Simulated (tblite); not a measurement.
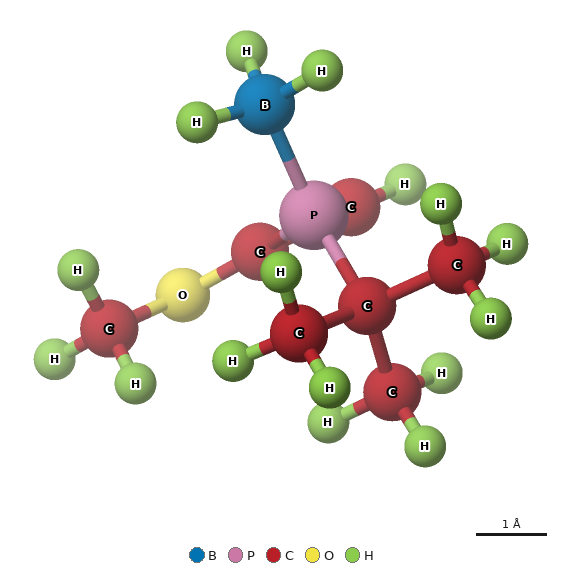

C$_{7}$H$_{16}$BOP, before the relaxation. A ball-and-stick model, seen at a tilt.

Computed with GFN2-xTB geometry optimisation, gas phase (tblite 0.8.0).

```xyz
26

B     0.7811    2.2812   -0.8939
P     0.1665    0.8919    0.2259
C    -1.1457   -0.2716   -0.2847
C    -2.4649    0.5285   -0.4535
C    -1.3449   -1.3802    0.7684
C    -0.7669   -0.8955   -1.6376
C     0.3298    1.1737    1.8835
C     1.3381    0.2835    1.2987
O     2.4619   -0.5209    1.4776
C     3.0216   -1.2321    0.3937
H     1.3658    1.8159   -1.8140
H    -0.1685    2.8940   -1.2958
H     1.4854    3.0133   -0.2721
H    -3.2854   -0.1511   -0.7689
H    -2.7551    1.0021    0.5211
H    -2.3532    1.3234   -1.1944
H    -1.6239   -0.9429    1.7484
H    -0.4088   -1.9693    0.8865
H    -2.1493   -2.0747    0.4537
H     0.2004   -1.4501   -1.5351
H    -1.5494   -1.5956   -1.9771
H    -0.6352   -0.1070   -2.4098
H    -0.0442    1.6742    2.7824
H     3.9128   -1.7920    0.7422
H     3.3324   -0.5190   -0.4076
H     2.2785   -1.9570   -0.0097
```

> Predict the outcome.

After 85 geometry steps the energy has fallen by 129.2 kJ/mol. H23 moves most after the best rigid fit: 0.35 Å. Largest moves by element: H 0.35 Å, C 0.22 Å, B 0.20 Å, O 0.19 Å, P 0.10 Å. Near-neighbour distances that change, for instance: C7–C8 1.467 → 1.328 Å, P2–C7 1.689 → 1.821 Å, P2–C8 1.701 → 1.814 Å, C8–O9 1.394 → 1.318 Å. Among the angles between lasting bonds that change: B1–P2–C7 115.3° → 126.1°, C3–P2–C7 116.7° → 108.2°, C7–P2–C8 51.3° → 42.9°. The run took 1.4 s on 1 thread of Arm Neoverse N1, with other jobs on the host.

Final geometry:

```xyz
26

B     0.8432    2.3242   -1.0784
P     0.1792    0.9617    0.1542
C    -1.1719   -0.2895   -0.2937
C    -2.4590    0.5219   -0.4291
C    -1.3268   -1.3722    0.7647
C    -0.7759   -0.8932   -1.6393
C     0.3697    0.9683    1.9650
C     1.2713    0.1891    1.3794
O     2.3262   -0.5686    1.6010
C     2.9386   -1.1113    0.4419
H     1.2780    1.7049   -1.9987
H    -0.0921    2.9979   -1.3631
H     1.6712    2.8767   -0.4283
H    -3.2796   -0.1089   -0.7687
H    -2.7318    0.9602    0.5303
H    -2.3212    1.3284   -1.1483
H    -1.5872   -0.9364    1.7271
H    -0.4049   -1.9388    0.8862
H    -2.1163   -2.0640    0.4746
H     0.1407   -1.4757   -1.5449
H    -1.5625   -1.5482   -2.0125
H    -0.6059   -0.1038   -2.3696
H     0.0826    1.3691    2.9118
H     3.8827   -1.5440    0.7664
H     3.1207   -0.3323   -0.3032
H     2.3100   -1.8929    0.0033
```

The end point in the same view:

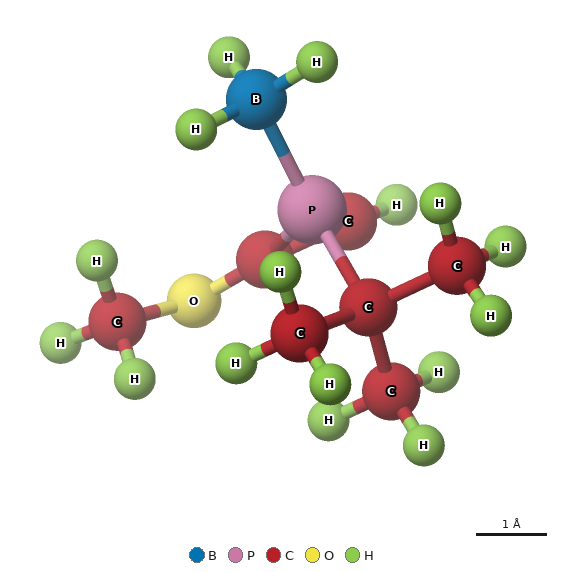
